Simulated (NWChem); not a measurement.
Run report: SiH₂Br (charge −1), property calculation (part 1 of 2)

System: SiH₂Br, charge −1.
Method: B3LYP5/cc-pVDZ-DK, RKS, sfX2C (NWChem 7.3.0).

The geometry comes from this level: GFN2-xTB.

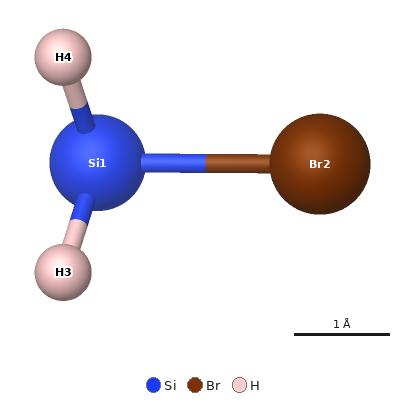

*The structure as given in the input (ball-and-stick view, seen on its broad side; atoms are numbered from 1 in the order of the input).*

Summary

```json
{"quantity": "outcome", "value": "converged"}
{"quantity": "total energy", "value": "−2897.366551 hartree"}
{"quantity": "basis functions", "value": "55"}
{"quantity": "hardware", "value": "1 thread of AMD EPYC (Zen 5), 16 GiB of memory available, shared host"}
{"quantity": "wall time", "value": "45 s"}
{"quantity": "peak memory", "value": "0.13 GiB"}
```

Settings chosen away from the usual ones: scf_conv set to 1e-10; guess set to hcore.

The input
```
echo
START sp
TITLE "BrH2Si properties"
memory stack 880 mb heap 220 mb global 1100 mb
charge -1
GEOMETRY units angstrom noautosym nocenter noautoz
Si   -0.191960   -0.343010   -0.619410
Br    1.687710   -0.271360    0.911070
H    -1.209900   -0.529990    0.461390
H    -0.285850    1.144360   -0.753060
END
BASIS spherical
* library cc-pVDZ-DK
END
RELATIVISTIC
x2c on
END
DFT
xc vwn_5 0.19 lyp 0.81 hfexch 0.20 slater 0.80 becke88 nonlocal 0.72
grid xfine
convergence energy 1e-10
direct
iterations 200
vectors input hcore
noprint "final vectors analysis"
END
PROPERTY
quadrupole
efieldgrad
efield
electrondensity
END
TASK dft property
```

Launched with:
```bash
nwchem sp.nw > sp.out
```

Log
```
============================== echo of input deck ==============================
echo
START sp
TITLE "BrH2Si properties"
memory stack 880 mb heap 220 mb global 1100 mb
charge -1
GEOMETRY units angstrom noautosym nocenter noautoz
Si   -0.191960   -0.343010   -0.619410
Br    1.687710   -0.271360    0.911070
H    -1.209900   -0.529990    0.461390
H    -0.285850    1.144360   -0.753060
END
BASIS spherical
* library cc-pVDZ-DK
END
RELATIVISTIC
x2c on
END
DFT
xc vwn_5 0.19 lyp 0.81 hfexch 0.20 slater 0.80 becke88 nonlocal 0.72
grid xfine
convergence energy 1e-10
direct
iterations 200
vectors input hcore
noprint "final vectors analysis"
END
PROPERTY
quadrupole
efieldgrad
efield
electrondensity
END
TASK dft property
================================================================================

             Northwest Computational Chemistry Package (NWChem) 7.3.0
             --------------------------------------------------------

           Job information
           ---------------

    nwchem branch   = 7.3.0
    use scalapack   = T
    input           = sp.nw
    prefix          = sp.
    data base       = ./sp.db
    status          = startup
    nproc           =        1

           Memory information
           ------------------

    heap     =     28835838 doubles =      220.0 Mbytes
    stack    =    115343355 doubles =      880.0 Mbytes
    global   =    144179200 doubles =     1100.0 Mbytes (distinct from heap & stack)
    total    =    288358393 doubles =     2200.0 Mbytes
    verify   = yes
    hardfail = no

           Directory information
           ---------------------

  0 permanent = .
  0 scratch   = .

                                NWChem Input Module
                                -------------------

                                 BrH2Si properties
                                 -----------------

 Scaling coordinates for geometry "geometry" by  1.889725989
 (inverse scale =  0.529177249)

                             Geometry "geometry" -> ""
                             -------------------------

 Output coordinates in angstroms (scale by  1.889725989 to convert to a.u.)

  No.       Tag          Charge          X              Y              Z
 ---- ---------------- ---------- -------------- -------------- --------------
    1 Si                  14.0000    -0.19196000    -0.34301000    -0.61941000
    2 Br                  35.0000     1.68771000    -0.27136000     0.91107000
    3 H                    1.0000    -1.20990000    -0.52999000     0.46139000
    4 H                    1.0000    -0.28585000     1.14436000    -0.75306000

      Atomic Mass
      -----------

      Si                27.976930
      Br                79.916500
      H                  1.007825

 Effective nuclear repulsion energy (a.u.)     129.6442528129

            Nuclear Dipole moment (a.u.)
            ----------------------------
        X                 Y               Z
 ---------------- ---------------- ----------------
   103.7207478284   -25.8615993523    43.3201541512

            XYZ format geometry
            -------------------
     4
 geometry
 Si                   -0.19196000    -0.34301000    -0.61941000
 Br                    1.68771000    -0.27136000     0.91107000
 H                    -1.20990000    -0.52999000     0.46139000
 H                    -0.28585000     1.14436000    -0.75306000

 ==============================================================================
                                internuclear distances
 ------------------------------------------------------------------------------
       center one      |      center two      | atomic units |  angstroms
 ------------------------------------------------------------------------------
    2 Br               |   1 Si               |     4.58260  |     2.42501
    3 H                |   1 Si               |     2.82784  |     1.49643
    4 H                |   1 Si               |     2.82762  |     1.49631
 ------------------------------------------------------------------------------
                         number of included internuclear distances:          3
 ==============================================================================

 ==============================================================================
                                 internuclear angles
 ------------------------------------------------------------------------------
        center 1       |       center 2       |       center 3       |  degrees
 ------------------------------------------------------------------------------
    2 Br               |   1 Si               |   3 H                |    94.31
    2 Br               |   1 Si               |   4 H                |    94.34
    3 H                |   1 Si               |   4 H                |    98.40
 ------------------------------------------------------------------------------
                            number of included internuclear angles:          3
 ==============================================================================

 Summary of "ao basis" -> "" (spherical)
 ------------------------------------------------------------------------------
       Tag                 Description            Shells   Functions and Types
 ---------------- ------------------------------  ------  ---------------------
 *                         cc-pVDZ-DK                 on all atoms

                              NWChem Property Module
                              ----------------------

                                 BrH2Si properties

  itol2e modified to match energy
  convergence criterion.

                                 NWChem DFT Module
                                 -----------------

                                 BrH2Si properties

                      Basis "ao basis" -> "ao basis" (spherical)
                      -----
  [basis functions not shown]

 Summary of "ao basis" -> "ao basis" (spherical)
 ------------------------------------------------------------------------------
       Tag                 Description            Shells   Functions and Types
 ---------------- ------------------------------  ------  ---------------------
 Si                        cc-pVDZ-DK                8       18   4s3p1d
 Br                        cc-pVDZ-DK               11       27   5s4p2d
 H                         cc-pVDZ-DK                3        5   2s1p

 Summary of "ao basis" -> "ao basis" (spherical)
 ------------------------------------------------------------------------------
       Tag                 Description            Shells   Functions and Types
 ---------------- ------------------------------  ------  ---------------------
 Si                        cc-pVDZ-DK                8       18   4s3p1d
 Br                        cc-pVDZ-DK               11       27   5s4p2d
 H                         cc-pVDZ-DK                3        5   2s1p

  Caching 1-el integrals
  tol_rho modified to match energy
  convergence criterion.

            General Information
            -------------------
          SCF calculation type: DFT
          Wavefunction type:  closed shell.
          No. of atoms     :     4
          No. of electrons :    52
           Alpha electrons :    26
            Beta electrons :    26
          Charge           :    -1
          Spin multiplicity:     1
          Use of symmetry is: off; symmetry adaption is: off
          Maximum number of iterations: 200
          This is a Direct SCF calculation.
          AO basis - number of functions:    55
                     number of shells:    25
          Convergence on energy requested:  1.00D-10
          Convergence on density requested:  1.00D-05
          Convergence on gradient requested:  5.00D-04

              XC Information
              --------------
                     Hartree-Fock (Exact) Exchange  0.200
                        Slater Exchange Functional  0.800 local
                    Becke 1988 Exchange Functional  0.720 non-local
                      VWN V Correlation Functional  0.190 local
              Lee-Yang-Parr Correlation Functional  0.810

             Grid Information
             ----------------
          Grid used for XC integration:  xfine
          Radial quadrature: Mura-Knowles
          Angular quadrature: Lebedev.
          Tag              B.-S. Rad. Rad. Pts. Rad. Cut. Ang. Pts.
          ---              ---------- --------- --------- ---------
          Si                  1.10      125           8.0      1454
          Br                  1.15      160          10.0      1454
          H                   0.35      100           9.0      1202
          Grid pruning is: on
          Number of quadrature shells:   485
          Spatial weights used:  Erf1

          Convergence Information
          -----------------------
          Convergence aids based upon iterative change in
          total energy or number of iterations.
          Levelshifting, if invoked, occurs when the
          HOMO/LUMO gap drops below (HL_TOL):  1.00D-02
          DIIS, if invoked, will attempt to extrapolate
          using up to (NFOCK): 10 stored Fock matrices.

                    Damping( 0%)  Levelshifting(0.5)       DIIS
                  --------------- ------------------- ---------------
          dE  on:    start            ASAP                start
          dE off:    2 iters        200 iters           200 iters

      Screening Tolerance Information
      -------------------------------
          Density screening/tol_rho:  1.00D-13
          AO Gaussian exp screening on grid/accAOfunc:  23
          CD Gaussian exp screening on grid/accCDfunc:  20
          XC Gaussian exp screening on grid/accXCfunc:  20
          Schwarz screening/accCoul:  1.00D-11

 dft: using X2C

      Superposition of Atomic Density Guess
      -------------------------------------
```
